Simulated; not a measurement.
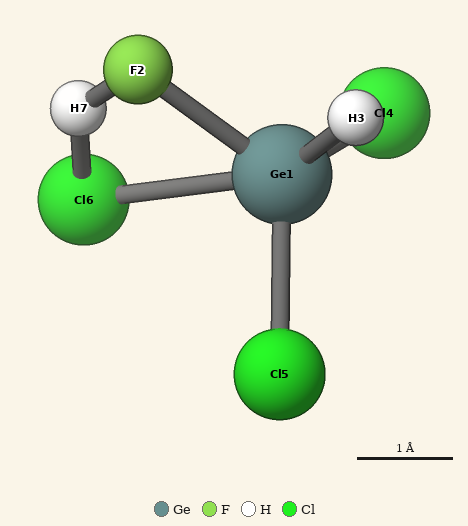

**Figure 1.** The starting structure (ball-and-stick view, seen at a tilt; atoms are numbered from 1 in the order of the input). Sticks mark near contacts. Bond lengths as drawn: Cl–Ge 2.14 to 2.54 Å, Cl–H 1.55 Å, F–Ge 1.98 Å, F–H 1.14 Å and Ge–H 1.53 Å.

# Molecular dynamics of GeH$_{2}$Cl$_{3}$F (part 1 of 3)

The run: molecular dynamics of GeH$_{2}$Cl$_{3}$F. Method and program: RKS PBE0/def2-SVP.

It belongs to a series of runs on one base structure; here: dynamics from the highest image of the converged band. Figures and captions count atoms from 1; the log counts them from 0 in places.

## The input
```yaml
crystal:
  periodic: [false, false, false]
  atoms:
    - { symbol: Ge, position_ang: [-0.236327, 3.4e-05, -0.071723] }
    - { symbol: F, position_ang: [-0.051874, -0.000186, 1.902452] }
    - { symbol: H, position_ang: [1.293753, 0.000113, -0.093349] }
    - { symbol: Cl, position_ang: [-0.781606, 1.82276, -1.051374] }
    - { symbol: Cl, position_ang: [-0.781567, -1.822786, -1.051189] }
    - { symbol: Cl, position_ang: [-2.476031, 0.000155, 1.127576] }
    - { symbol: H, position_ang: [-1.186948, -9.0e-05, 1.982407] }
basis:
  gaussian: { orbitals: def2-SVP }
hamiltonian:
  xc: pbe0
md:
  timestep: 0.5
  n_steps: 200
  ensemble: nve
  temperature: 100.0
  initial_velocities: maxwell_boltzmann
  seed: 2483
```

Run as:
```bash
dft run input.yaml --threads 2 --pin off --max-ram 3072MiB --backend cpu --events-out ev --progress --plain --runs-dir out
```

## The program's output
```
Engine: dft, x86_64-unknown-linux-gnu
Functional definition: PBE0
  parameter a = 0.25
  parameter kappa = 0.804
  parameter beta = 0.06672455060314922
  exchange = (1 - a)*pbe_x(kappa = kappa, mu = beta*pi^2/3) + a*exact_x
  correlation = pbe_c(beta = beta)
1093 factors; integrals over basis functions are off by at most 3.6e-4 eV
mean field evaluation 1: about -96793.1818 eV, gradient 3.2e1 eV
mean field evaluation 2: about -96791.2159 eV, gradient 4.8e1 eV
mean field evaluation 4: about -96794.9574 eV, gradient 1.6e0 eV
mean field evaluation 8: about -96794.9825 eV, gradient 9.7e-2 eV
mean field -96794.98254289 eV, -3557.1499984555 hartree, gradient 3.6e-5 eV, S^2 0.000000; 0 other end points of the search recorded, 0 dependent functions left out
the calculation of the forces begins
reference -96794.98256456 eV, -3557.1499992517 hartree; 47, 47 occupied and 63, 63 virtual orbitals, 1093 factors
md step     0: t =     0.00 fs  T =   100.0 K  F+E_penalty+E_count = -96794.98254289 eV  E_kin = 0.064630 eV  conserved = -96794.91791289 eV  (26 SCF iters)
these checks for a lower state are left out or cut short: starts, cluster_reference, orbital_swaps, neighbouring_geometries, increment
1093 factors; integrals over basis functions are off by at most 3.6e-4 eV
mean field evaluation 16: about -96794.9619 eV, gradient 4.4e-1 eV
mean field -96794.98227689 eV, -3557.1499886801 hartree, gradient 2.0e-5 eV, S^2 0.000000; 0 other end points of the search recorded, 0 dependent functions left out
the calculation of the forces begins
reference -96794.98229853 eV, -3557.1499894756 hartree; 47, 47 occupied and 63, 63 virtual orbitals, 1093 factors
md step     1: t =     0.50 fs  T =    99.6 K  F+E_penalty+E_count = -96794.98227689 eV  E_kin = 0.064366 eV  conserved = -96794.91791114 eV  (25 SCF iters)
[... from here on the SCF iterations and repeated set-up lines of each step are left out, up to the last step ...]
md step     2: t =     1.00 fs  T =    97.9 K  F+E_penalty+E_count = -96794.98115892 eV  E_kin = 0.063256 eV  conserved = -96794.91790293 eV  (25 SCF iters)
md step     3: t =     1.50 fs  T =    95.1 K  F+E_penalty+E_count = -96794.97932260 eV  E_kin = 0.061433 eV  conserved = -96794.91788933 eV  (25 SCF iters)
md step     4: t =     2.00 fs  T =    91.5 K  F+E_penalty+E_count = -96794.97698592 eV  E_kin = 0.059113 eV  conserved = -96794.91787251 eV  (25 SCF iters)
md step     5: t =     2.50 fs  T =    87.5 K  F+E_penalty+E_count = -96794.97441855 eV  E_kin = 0.056564 eV  conserved = -96794.91785493 eV  (25 SCF iters)
md step     6: t =     3.00 fs  T =    83.6 K  F+E_penalty+E_count = -96794.97190041 eV  E_kin = 0.054061 eV  conserved = -96794.91783949 eV  (25 SCF iters)
md step     7: t =     3.50 fs  T =    80.2 K  F+E_penalty+E_count = -96794.96967697 eV  E_kin = 0.051849 eV  conserved = -96794.91782836 eV  (25 SCF iters)
md step     8: t =     4.00 fs  T =    77.5 K  F+E_penalty+E_count = -96794.96792295 eV  E_kin = 0.050100 eV  conserved = -96794.91782344 eV  (25 SCF iters)
md step     9: t =     4.50 fs  T =    75.7 K  F+E_penalty+E_count = -96794.96671840 eV  E_kin = 0.048894 eV  conserved = -96794.91782469 eV  (25 SCF iters)
md step    10: t =     5.00 fs  T =    74.6 K  F+E_penalty+E_count = -96794.96604617 eV  E_kin = 0.048215 eV  conserved = -96794.91783109 eV  (25 SCF iters)
md step    11: t =     5.50 fs  T =    74.2 K  F+E_penalty+E_count = -96794.96580712 eV  E_kin = 0.047966 eV  conserved = -96794.91784077 eV  (25 SCF iters)
md step    12: t =     6.00 fs  T =    74.3 K  F+E_penalty+E_count = -96794.96584919 eV  E_kin = 0.047998 eV  conserved = -96794.91785126 eV  (25 SCF iters)
md step    13: t =     6.50 fs  T =    74.5 K  F+E_penalty+E_count = -96794.96600399 eV  E_kin = 0.048143 eV  conserved = -96794.91786073 eV  (25 SCF iters)
md step    14: t =     7.00 fs  T =    74.7 K  F+E_penalty+E_count = -96794.96611985 eV  E_kin = 0.048252 eV  conserved = -96794.91786743 eV  (25 SCF iters)
md step    15: t =     7.50 fs  T =    74.6 K  F+E_penalty+E_count = -96794.96608820 eV  E_kin = 0.048218 eV  conserved = -96794.91787046 eV  (25 SCF iters)
md step    16: t =     8.00 fs  T =    74.2 K  F+E_penalty+E_count = -96794.96585731 eV  E_kin = 0.047988 eV  conserved = -96794.91786978 eV  (25 SCF iters)
md step    17: t =     8.50 fs  T =    73.6 K  F+E_penalty+E_count = -96794.96543371 eV  E_kin = 0.047568 eV  conserved = -96794.91786605 eV  (25 SCF iters)
md step    18: t =     9.00 fs  T =    72.7 K  F+E_penalty+E_count = -96794.96487288 eV  E_kin = 0.047013 eV  conserved = -96794.91786031 eV  (25 SCF iters)
md step    19: t =     9.50 fs  T =    71.8 K  F+E_penalty+E_count = -96794.96426328 eV  E_kin = 0.046410 eV  conserved = -96794.91785373 eV  (25 SCF iters)
md step    20: t =    10.00 fs  T =    71.0 K  F+E_penalty+E_count = -96794.96370715 eV  E_kin = 0.045860 eV  conserved = -96794.91784761 eV  (27 SCF iters)
md step    21: t =    10.50 fs  T =    70.3 K  F+E_penalty+E_count = -96794.96330117 eV  E_kin = 0.045458 eV  conserved = -96794.91784270 eV  (25 SCF iters)
md step    22: t =    11.00 fs  T =    70.1 K  F+E_penalty+E_count = -96794.96312127 eV  E_kin = 0.045281 eV  conserved = -96794.91784000 eV  (25 SCF iters)
md step    23: t =    11.50 fs  T =    70.2 K  F+E_penalty+E_count = -96794.96321015 eV  E_kin = 0.045371 eV  conserved = -96794.91783961 eV  (25 SCF iters)
md step    24: t =    12.00 fs  T =    70.8 K  F+E_penalty+E_count = -96794.96357254 eV  E_kin = 0.045731 eV  conserved = -96794.91784166 eV  (25 SCF iters)
md step    25: t =    12.50 fs  T =    71.7 K  F+E_penalty+E_count = -96794.96417464 eV  E_kin = 0.046329 eV  conserved = -96794.91784557 eV  (25 SCF iters)
md step    26: t =    13.00 fs  T =    72.9 K  F+E_penalty+E_count = -96794.96495085 eV  E_kin = 0.047100 eV  conserved = -96794.91785103 eV  (24 SCF iters)
md step    27: t =    13.50 fs  T =    74.2 K  F+E_penalty+E_count = -96794.96581355 eV  E_kin = 0.047957 eV  conserved = -96794.91785696 eV  (25 SCF iters)
md step    28: t =    14.00 fs  T =    75.5 K  F+E_penalty+E_count = -96794.96666842 eV  E_kin = 0.048806 eV  conserved = -96794.91786241 eV  (25 SCF iters)
md step    29: t =    14.50 fs  T =    76.7 K  F+E_penalty+E_count = -96794.96743046 eV  E_kin = 0.049564 eV  conserved = -96794.91786653 eV  (25 SCF iters)
md step    30: t =    15.00 fs  T =    77.6 K  F+E_penalty+E_count = -96794.96803900 eV  E_kin = 0.050171 eV  conserved = -96794.91786834 eV  (25 SCF iters)
md step    31: t =    15.50 fs  T =    78.3 K  F+E_penalty+E_count = -96794.96846988 eV  E_kin = 0.050602 eV  conserved = -96794.91786764 eV  (25 SCF iters)
md step    32: t =    16.00 fs  T =    78.7 K  F+E_penalty+E_count = -96794.96873991 eV  E_kin = 0.050875 eV  conserved = -96794.91786469 eV  (25 SCF iters)
md step    33: t =    16.50 fs  T =    79.0 K  F+E_penalty+E_count = -96794.96890336 eV  E_kin = 0.051043 eV  conserved = -96794.91786026 eV  (25 SCF iters)
md step    34: t =    17.00 fs  T =    79.2 K  F+E_penalty+E_count = -96794.96904037 eV  E_kin = 0.051185 eV  conserved = -96794.91785557 eV  (25 SCF iters)
md step    35: t =    17.50 fs  T =    79.5 K  F+E_penalty+E_count = -96794.96923959 eV  E_kin = 0.051388 eV  conserved = -96794.91785150 eV  (25 SCF iters)
md step    36: t =    18.00 fs  T =    80.0 K  F+E_penalty+E_count = -96794.96958211 eV  E_kin = 0.051733 eV  conserved = -96794.91784885 eV  (26 SCF iters)
md step    37: t =    18.50 fs  T =    80.9 K  F+E_penalty+E_count = -96794.97013057 eV  E_kin = 0.052283 eV  conserved = -96794.91784740 eV  (25 SCF iters)
md step    38: t =    19.00 fs  T =    82.1 K  F+E_penalty+E_count = -96794.97093015 eV  E_kin = 0.053084 eV  conserved = -96794.91784637 eV  (25 SCF iters)
md step    39: t =    19.50 fs  T =    83.8 K  F+E_penalty+E_count = -96794.97201917 eV  E_kin = 0.054174 eV  conserved = -96794.91784468 eV  (25 SCF iters)
md step    40: t =    20.00 fs  T =    86.0 K  F+E_penalty+E_count = -96794.97344341 eV  E_kin = 0.055602 eV  conserved = -96794.91784175 eV  (24 SCF iters)
md step    41: t =    20.50 fs  T =    88.9 K  F+E_penalty+E_count = -96794.97526276 eV  E_kin = 0.057425 eV  conserved = -96794.91783818 eV  (24 SCF iters)
md step    42: t =    21.00 fs  T =    92.4 K  F+E_penalty+E_count = -96794.97754046 eV  E_kin = 0.059705 eV  conserved = -96794.91783560 eV  (27 SCF iters)
md step    43: t =    21.50 fs  T =    96.7 K  F+E_penalty+E_count = -96794.98031527 eV  E_kin = 0.062478 eV  conserved = -96794.91783684 eV  (25 SCF iters)
md step    44: t =    22.00 fs  T =   101.7 K  F+E_penalty+E_count = -96794.98356471 eV  E_kin = 0.065721 eV  conserved = -96794.91784338 eV  (25 SCF iters)
md step    45: t =    22.50 fs  T =   107.3 K  F+E_penalty+E_count = -96794.98718276 eV  E_kin = 0.069328 eV  conserved = -96794.91785475 eV  (24 SCF iters)
md step    46: t =    23.00 fs  T =   113.1 K  F+E_penalty+E_count = -96794.99098724 eV  E_kin = 0.073119 eV  conserved = -96794.91786840 eV  (24 SCF iters)
md step    47: t =    23.50 fs  T =   119.0 K  F+E_penalty+E_count = -96794.99476069 eV  E_kin = 0.076880 eV  conserved = -96794.91788031 eV  (24 SCF iters)
md step    48: t =    24.00 fs  T =   124.4 K  F+E_penalty+E_count = -96794.99831274 eV  E_kin = 0.080426 eV  conserved = -96794.91788664 eV  (24 SCF iters)
md step    49: t =    24.50 fs  T =   129.4 K  F+E_penalty+E_count = -96795.00154011 eV  E_kin = 0.083655 eV  conserved = -96794.91788539 eV  (24 SCF iters)
md step    50: t =    25.00 fs  T =   134.0 K  F+E_penalty+E_count = -96795.00446117 eV  E_kin = 0.086585 eV  conserved = -96794.91787633 eV  (25 SCF iters)
md step    51: t =    25.50 fs  T =   138.3 K  F+E_penalty+E_count = -96795.00721635 eV  E_kin = 0.089355 eV  conserved = -96794.91786138 eV  (25 SCF iters)
md step    52: t =    26.00 fs  T =   142.6 K  F+E_penalty+E_count = -96795.01003558 eV  E_kin = 0.092191 eV  conserved = -96794.91784430 eV  (24 SCF iters)
md step    53: t =    26.50 fs  T =   147.5 K  F+E_penalty+E_count = -96795.01318360 eV  E_kin = 0.095355 eV  conserved = -96794.91782896 eV  (24 SCF iters)
md step    54: t =    27.00 fs  T =   153.3 K  F+E_penalty+E_count = -96795.01690050 eV  E_kin = 0.099082 eV  conserved = -96794.91781854 eV  (24 SCF iters)
md step    55: t =    27.50 fs  T =   160.2 K  F+E_penalty+E_count = -96795.02135009 eV  E_kin = 0.103535 eV  conserved = -96794.91781531 eV  (24 SCF iters)
md step    56: t =    28.00 fs  T =   168.3 K  F+E_penalty+E_count = -96795.02658394 eV  E_kin = 0.108764 eV  conserved = -96794.91782011 eV  (25 SCF iters)
md step    57: t =    28.50 fs  T =   177.5 K  F+E_penalty+E_count = -96795.03252653 eV  E_kin = 0.114694 eV  conserved = -96794.91783249 eV  (25 SCF iters)
md step    58: t =    29.00 fs  T =   187.4 K  F+E_penalty+E_count = -96795.03898154 eV  E_kin = 0.121131 eV  conserved = -96794.91785093 eV  (25 SCF iters)
md step    59: t =    29.50 fs  T =   197.7 K  F+E_penalty+E_count = -96795.04565783 eV  E_kin = 0.127785 eV  conserved = -96794.91787269 eV  (25 SCF iters)
md step    60: t =    30.00 fs  T =   207.8 K  F+E_penalty+E_count = -96795.05221342 eV  E_kin = 0.134319 eV  conserved = -96794.91789419 eV  (24 SCF iters)
md step    61: t =    30.50 fs  T =   217.2 K  F+E_penalty+E_count = -96795.05831333 eV  E_kin = 0.140402 eV  conserved = -96794.91791144 eV  (24 SCF iters)
md step    62: t =    31.00 fs  T =   225.6 K  F+E_penalty+E_count = -96795.06369492 eV  E_kin = 0.145775 eV  conserved = -96794.91792023 eV  (25 SCF iters)
md step    63: t =    31.50 fs  T =   232.6 K  F+E_penalty+E_count = -96795.06823326 eV  E_kin = 0.150316 eV  conserved = -96794.91791733 eV  (25 SCF iters)
md step    64: t =    32.00 fs  T =   238.4 K  F+E_penalty+E_count = -96795.07199144 eV  E_kin = 0.154090 eV  conserved = -96794.91790131 eV  (25 SCF iters)
md step    65: t =    32.50 fs  T =   243.5 K  F+E_penalty+E_count = -96795.07523975 eV  E_kin = 0.157366 eV  conserved = -96794.91787365 eV  (26 SCF iters)
md step    66: t =    33.00 fs  T =   248.5 K  F+E_penalty+E_count = -96795.07842694 eV  E_kin = 0.160587 eV  conserved = -96794.91783965 eV  (24 SCF iters)
md step    67: t =    33.50 fs  T =   254.2 K  F+E_penalty+E_count = -96795.08209485 eV  E_kin = 0.164287 eV  conserved = -96794.91780785 eV  (24 SCF iters)
md step    68: t =    34.00 fs  T =   261.4 K  F+E_penalty+E_count = -96795.08674656 eV  E_kin = 0.168959 eV  conserved = -96794.91778719 eV  (24 SCF iters)
md step    69: t =    34.50 fs  T =   270.6 K  F+E_penalty+E_count = -96795.09270449 eV  E_kin = 0.174920 eV  conserved = -96794.91778482 eV  (25 SCF iters)
md step    70: t =    35.00 fs  T =   281.9 K  F+E_penalty+E_count = -96795.10000471 eV  E_kin = 0.182202 eV  conserved = -96794.91780228 eV  (25 SCF iters)
md step    71: t =    35.50 fs  T =   294.8 K  F+E_penalty+E_count = -96795.10837468 eV  E_kin = 0.190540 eV  conserved = -96794.91783473 eV  (25 SCF iters)
md step    72: t =    36.00 fs  T =   308.6 K  F+E_penalty+E_count = -96795.11730765 eV  E_kin = 0.199435 eV  conserved = -96794.91787235 eV  (25 SCF iters)
md step    73: t =    36.50 fs  T =   322.3 K  F+E_penalty+E_count = -96795.12621051 eV  E_kin = 0.208306 eV  conserved = -96794.91790458 eV  (24 SCF iters)
md step    74: t =    37.00 fs  T =   335.2 K  F+E_penalty+E_count = -96795.13457036 eV  E_kin = 0.216647 eV  conserved = -96794.91792318 eV  (24 SCF iters)
md step    75: t =    37.50 fs  T =   346.8 K  F+E_penalty+E_count = -96795.14208677 eV  E_kin = 0.224162 eV  conserved = -96794.91792429 eV  (24 SCF iters)
md step    76: t =    38.00 fs  T =   357.2 K  F+E_penalty+E_count = -96795.14873488 eV  E_kin = 0.230826 eV  conserved = -96794.91790878 eV  (24 SCF iters)
md step    77: t =    38.50 fs  T =   366.5 K  F+E_penalty+E_count = -96795.15475302 eV  E_kin = 0.236872 eV  conserved = -96794.91788108 eV  (24 SCF iters)
md step    78: t =    39.00 fs  T =   375.6 K  F+E_penalty+E_count = -96795.16057122 eV  E_kin = 0.242723 eV  conserved = -96794.91784849 eV  (25 SCF iters)
md step    79: t =    39.50 fs  T =   385.1 K  F+E_penalty+E_count = -96795.16670224 eV  E_kin = 0.248884 eV  conserved = -96794.91781814 eV  (25 SCF iters)
md step    80: t =    40.00 fs  T =   395.8 K  F+E_penalty+E_count = -96795.17362510 eV  E_kin = 0.255828 eV  conserved = -96794.91779672 eV  (24 SCF iters)
md step    81: t =    40.50 fs  T =   408.3 K  F+E_penalty+E_count = -96795.18167814 eV  E_kin = 0.263889 eV  conserved = -96794.91778929 eV  (24 SCF iters)
md step    82: t =    41.00 fs  T =   422.7 K  F+E_penalty+E_count = -96795.19097960 eV  E_kin = 0.273181 eV  conserved = -96794.91779832 eV  (24 SCF iters)
md step    83: t =    41.50 fs  T =   438.8 K  F+E_penalty+E_count = -96795.20139115 eV  E_kin = 0.283568 eV  conserved = -96794.91782277 eV  (25 SCF iters)
md step    84: t =    42.00 fs  T =   456.0 K  F+E_penalty+E_count = -96795.21253841 eV  E_kin = 0.294681 eV  conserved = -96794.91785744 eV  (26 SCF iters)
md step    85: t =    42.50 fs  T =   473.5 K  F+E_penalty+E_count = -96795.22389731 eV  E_kin = 0.306005 eV  conserved = -96794.91789258 eV  (30 SCF iters)
md step    86: t =    43.00 fs  T =   490.5 K  F+E_penalty+E_count = -96795.23494387 eV  E_kin = 0.317027 eV  conserved = -96794.91791703 eV  (26 SCF iters)
md step    87: t =    43.50 fs  T =   506.6 K  F+E_penalty+E_count = -96795.24533128 eV  E_kin = 0.327410 eV  conserved = -96794.91792101 eV  (30 SCF iters)
md step    88: t =    44.00 fs  T =   521.6 K  F+E_penalty+E_count = -96795.25503453 eV  E_kin = 0.337133 eV  conserved = -96794.91790182 eV  (30 SCF iters)
md step    89: t =    44.50 fs  T =   536.1 K  F+E_penalty+E_count = -96795.26438000 eV  E_kin = 0.346512 eV  conserved = -96794.91786791 eV  (25 SCF iters)
```

Timing: the PBE0/def2-SVP dynamics run behind this (7 atoms in its input) took 6.9 min on 2 threads of Intel Xeon 6975P-C (Granite Rapids), with a peak memory of 0.32 GiB. The host was shared with other jobs. The program was a development build.
